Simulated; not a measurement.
# Neighbours in PbO, shell by shell

PbO in the trigonal space group P3̄m1, with a = 3.999 Å and c = 6.366 Å. The picture shows the structure after relaxing cell and atoms with PBEsol.

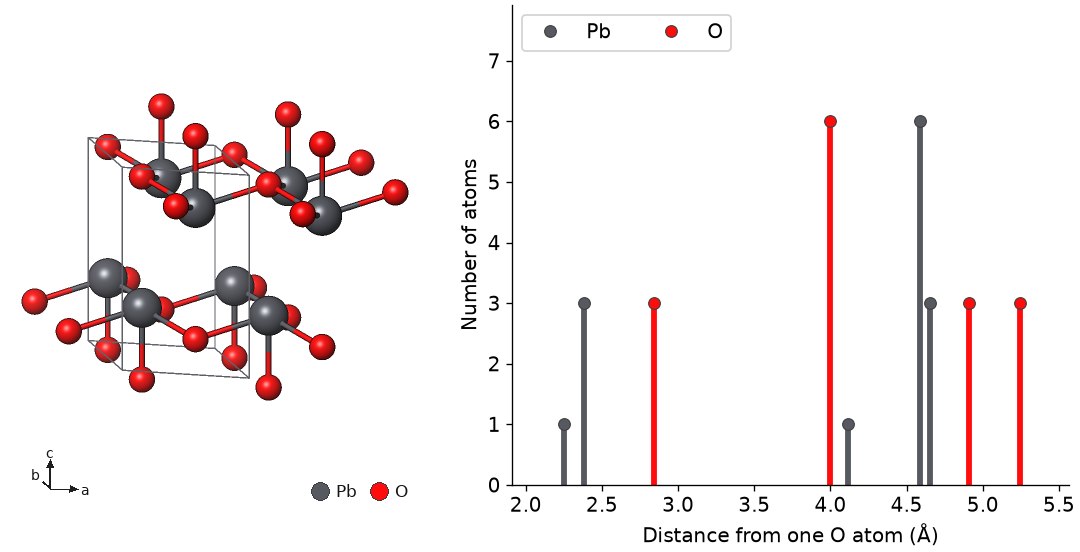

Counting outward from one O, the atoms come in shells: 1 Pb at 2.25 Å, 3 Pb at 2.38 Å, 3 O at 2.84 Å and 6 O at 4.00 Å. These are the distances at which a pair distribution function of the crystal peaks. The nearest other O atoms lie 2.84 Å away, 1.26 times as far as the first shell.

```
distance (Å)  element  atoms
       2.249       Pb      1
       2.383       Pb      3
       2.843        O      3
       3.999        O      6
       4.117       Pb      1
       4.588       Pb      6
       4.655       Pb      3
       4.907        O      3
       5.243        O      3
```

This arrangement was built for the calculation; it isn't taken from a measured crystal.

Run time: 6.5 s on 4 threads of Arm Neoverse V1, shared host (cell relaxation, PBEsol, PbO, 4 atoms, k-mesh 9×9×4, cutoff 420 eV).
